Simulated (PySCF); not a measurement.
## Run report: C$_{20}$H$_{6}$, excited-state calculation

System: C$_{20}$H$_{6}$, SMILES CC#CC#CC#CC#CC#CC#CC#CC#CC#CC.
Method: TDA B3LYP/6-31G*, vertical, gas phase, core orbitals frozen in the response, virtual orbitals cut by energy (PySCF 2.14.0).

The geometry comes from this level: GFN2-xTB.

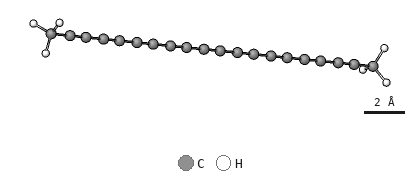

*The input geometry (ball-and-stick view, seen at a tilt).*

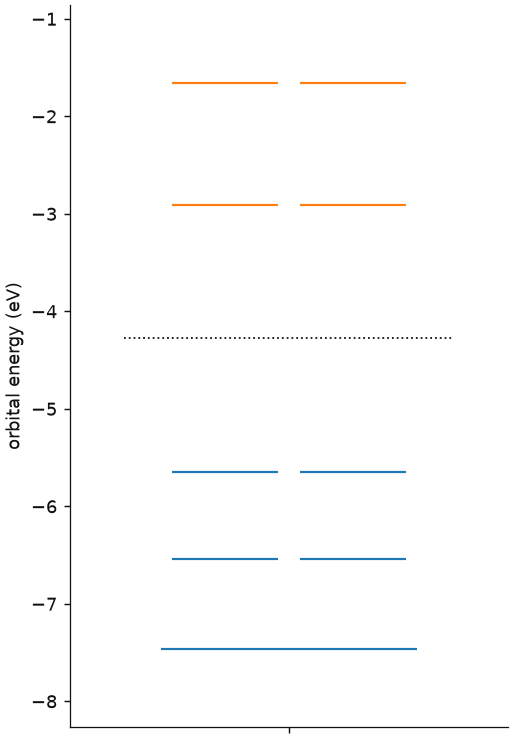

*Orbital energies near the frontier; the dotted line parts filled from empty levels, and levels within 0.02 eV of each other stand side by side.*

Highest filled −5.65 eV, lowest empty −2.91 eV, 2.74 eV apart.

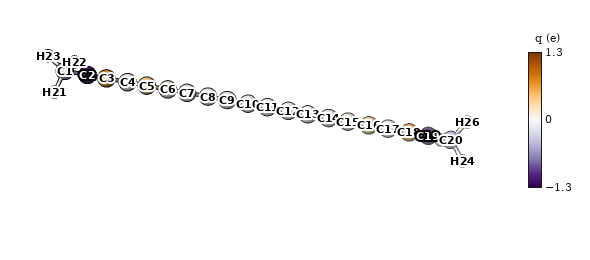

*Mulliken charges, as the colour of each atom (ball-and-stick view, seen at a tilt; atoms are numbered from 1 in the order of the input; Mulliken charges depend strongly on the basis).*

By element: C −1.20 to +0.71 and H +0.20 e.

The input and output of the run follow.

**Input**
```
{"job": {"kind": "uv", "basis": "6-31G*", "grid": 1, "kgrid": 0, "vcut": 1.5, "nstates": 6, "ntriplets": 2, "tda": true, "delta": [], "pop": true, "xc": "B3LYP"}, "charge": 0, "multiplicity": 1}
C    -12.266590     0.317687    -0.400889
C    -10.828320     0.308676    -0.353654
C     -9.617383     0.297466    -0.314134
C     -8.274830     0.288650    -0.271267
C     -7.051185     0.283565    -0.234412
C     -5.722227     0.273905    -0.189823
C     -4.493843     0.262798    -0.147178
C     -3.169423     0.252968    -0.103026
C     -1.938741     0.247621    -0.064188
C     -0.616311     0.240413    -0.021103
C      0.614864     0.232862     0.020629
C      1.937651     0.224384     0.065328
C      3.168300     0.214716     0.105550
C      4.492656     0.205447     0.148574
C      5.721322     0.193903     0.186043
C      7.050592     0.187256     0.229426
C      8.274175     0.182380     0.271627
C      9.616521     0.174537     0.316382
C     10.827445     0.163179     0.357134
C     12.265775     0.153616     0.402793
H    -12.621270    -0.406316    -1.135805
H    -12.676110     0.057242     0.576101
H    -12.626455     1.308944    -0.680017
H     12.638893    -0.862912     0.270228
H     12.669619     0.783384    -0.391172
H     12.612248     0.533658     1.364818
```

The first line tells a small driver script what to run in PySCF; the rest is the geometry in Å.

Launch command:
```bash
OMP_NUM_THREADS=1 python <driver script> task.json out
```

**Output**
```
nearly dependent basis: matrix products in double precision
start: PBE on a coarse grid of 24831 points
cycle   1  E = -764.3458407539  dE =  3.521e+00  |g| = 7.434e-01  |ddm| = 7.314e+01
cycle   2  E = -764.3611392723  dE = -1.530e-02  |g| = 7.003e-01  |ddm| = 1.304e+01
cycle   3  E = -764.4590162655  dE = -9.788e-02  |g| = 3.964e-01  |ddm| = 3.508e+00
cycle   4  E = -764.5004474301  dE = -4.143e-02  |g| = 1.202e-01  |ddm| = 8.411e-01
cycle   5  E = -764.5039516853  dE = -3.504e-03  |g| = 5.583e-02  |ddm| = 2.721e-01
cycle   6  E = -764.5047166689  dE = -7.650e-04  |g| = 2.576e-02  |ddm| = 9.231e-02
cycle   7  E = -764.5048142027  dE = -9.753e-05  |g| = 1.944e-02  |ddm| = 7.130e-02
cycle   8  E = -764.5049700567  dE = -1.559e-04  |g| = 3.357e-03  |ddm| = 2.619e-02
final grid: 113758 points
cycle   9  E = -765.2403607724  dE = -7.024e-03  |g| = 3.289e-02  |ddm| = 1.895e+00
cycle  10  E = -765.2403281266  dE =  3.265e-05  |g| = 3.206e-02  |ddm| = 6.055e-01
cycle  11  E = -765.2403704776  dE = -4.235e-05  |g| = 2.958e-02  |ddm| = 1.078e-01
cycle  12  E = -765.2406739305  dE = -3.035e-04  |g| = 5.094e-03  |ddm| = 5.805e-02
cycle  13  E = -765.2406780708  dE = -4.140e-06  |g| = 3.493e-03  |ddm| = 1.507e-02
cycle  14  E = -765.2406820150  dE = -3.944e-06  |g| = 1.030e-03  |ddm| = 1.139e-02
cycle  15  E = -765.2406823146  dE = -2.996e-07  |g| = 4.038e-04  |ddm| = 1.067e-02
cycle  16  E = -765.2406823582  dE = -4.354e-08  |g| = 1.048e-04  |ddm| = 1.137e-03
cycle  17  E = -765.2406823613  dE = -3.065e-09  |g| = 2.617e-05  |ddm| = 6.717e-04
converged SCF energy = -765.2406823613

Static polarisability (au): isotropic 654.859, principal 66.589 66.595 1831.394

Singlet excitations
state   eV       nm        f      main configurations
  1   1.9221    645.0   0.00000   H->L 0.46, H-1->L+1 0.45
  2   1.9575    633.4   0.00001   H-1->L 0.47, H->L+1 0.47
  3   1.9575    633.4   0.00001   H-1->L+1 0.47, H->L 0.47
  4   2.7639    448.6   0.00000   H-2->L 0.32, H-3->L+1 0.32, H->L+2 0.08
  5   2.8387    436.8   0.00003   H-2->L+1 0.38, H-3->L 0.38
  6   2.8388    436.7   0.00002   H-3->L+1 0.38, H-2->L 0.38

Triplet excitations (Tamm-Dancoff, eV): 1.5447 1.7134
```

**Summary**

- outcome: converged
- total energy: −765.240682 hartree
- HOMO: −5.65 eV
- LUMO: −2.91 eV
- dipole moment: 0.00 D
- mean polarisability: 654.86 a.u.
- lowest singlet excitation: 1.92 eV
- hardware: 1 CPU thread, shared host
- wall time: 24 s
- peak memory: 0.52 GiB

Hardware: one thread of Arm Neoverse V1. The machine was shared with other jobs.
